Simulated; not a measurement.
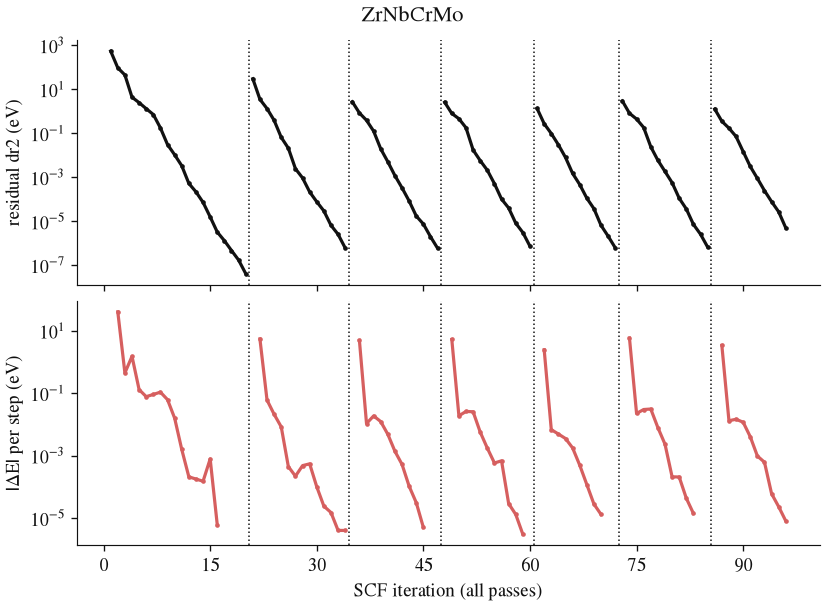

The plot shows the SCF iterations of a calculation: density residual dr2, step-to-step change of the Harris–Foulkes energy. Each stretch between dotted lines is the SCF of one geometry step of a relaxation. Energy differences below 3 × 10⁻⁶ eV aren't drawn. dr2 is the charge part; the magnetisation has a residual of its own.

Program: an electronic-structure code.

```
crystal:
  lattice:
    - [4.38218195, -2.53005392, -4.67432741]
    - [4.38218195, -2.53005392, 4.67432741]
    - [-1.4607273, -7.59016176, 0.0]
  atoms:
    - { symbol: Cr, position: [0.2421237774, 0.487595975, 0.2011950427], spin: 3.0 }
    - { symbol: Cr, position: [0.0583415949, 0.8118915568, 0.5959069064], spin: -3.0 }
    - { symbol: Cr, position: [0.8515364928, 0.6097683989, 0.4023526563], spin: -3.0 }
    - { symbol: Cr, position: [0.9582741292, 0.7043862234, 0.9993587419], spin: 3.0 }
    - { symbol: Cr, position: [0.6614937205, 0.4060878066, 0.1957436932], spin: 3.0 }
    - { symbol: Zr, position: [0.1381312114, 0.3873178171, 0.6011149182] }
    - { symbol: Zr, position: [0.9402219511, 0.1896001015, 0.4045699089] }
    - { symbol: Zr, position: [0.6387395748, 0.8945165395, 0.6024161599] }
    - { symbol: Zr, position: [0.7443384607, 0.9857749994, 0.1973771097] }
    - { symbol: Zr, position: [0.3590418578, 0.1133790157, 0.3976336239] }
    - { symbol: Nb, position: [0.438535984, 0.6976348617, 0.3989370828] }
    - { symbol: Nb, position: [0.5445185966, 0.7978804189, 0.9948047745] }
    - { symbol: Nb, position: [0.1637463072, 0.9045945213, 0.2010997592] }
    - { symbol: Nb, position: [0.4528038419, 0.2093099746, 0.0004320632] }
    - { symbol: Nb, position: [0.2610919753, 0.0088564418, 0.8045170851] }
    - { symbol: Mo, position: [0.0436498803, 0.2930652416, 0.9998741726] }
    - { symbol: Mo, position: [0.839795111, 0.0956934757, 0.7978998445] }
    - { symbol: Mo, position: [0.3434367321, 0.5936524166, 0.7970328059] }
    - { symbol: Mo, position: [0.5579131512, 0.309799282, 0.5984996061] }
    - { symbol: Mo, position: [0.7621407206, 0.5086304673, 0.8033310891] }
  symmetry: { detect: false }
basis:
  ecutwfc: 500
kpoints:
  mp_grid: { grid: [2, 2, 2], shift: [0.5, 0.5, 0.5] }
hamiltonian:
  xc: r2scan
scf:
  occupations: { method: gaussian, width: 0.1 }
  lower_state_search: "off"
output:
  forces: true
  stress: true
  eigenvalues: true
  populations: true
magnetization:
  spin_polarized: true
relax:
  adjacent_minimum: "off"
  f_tol: 0.04
  max_steps: 50
  cell: { stress_tol: 0.3 }
```

Launched with:
```bash
dft run input.yaml --threads 4 --pin off --max-ram 9216MiB --backend cpu --events-out ev --progress --plain --runs-dir out
```

### Was self-consistency reached?

It was still iterating, at step 96, when the time limit ended it. There are 7 passes, of 20, 14, 13, 13, 12, 13 and 11 iterations. In pass 7, the residual is still falling at the last step (down to 5 × 10⁻⁶). The program keeps the magnetisation out of the quasi-Newton mixer until iteration 5 and then restarts the mixer with it.

Timing: the r2SCAN cell relaxation behind this (20 atoms in its input) was stopped at its time limit after 12 min of wall time on 4 threads of Intel Xeon Platinum 8259CL (Skylake/Cascade Lake), with a peak memory of 2.6 GiB. The host was shared, so the time is rough. The program was a development build.
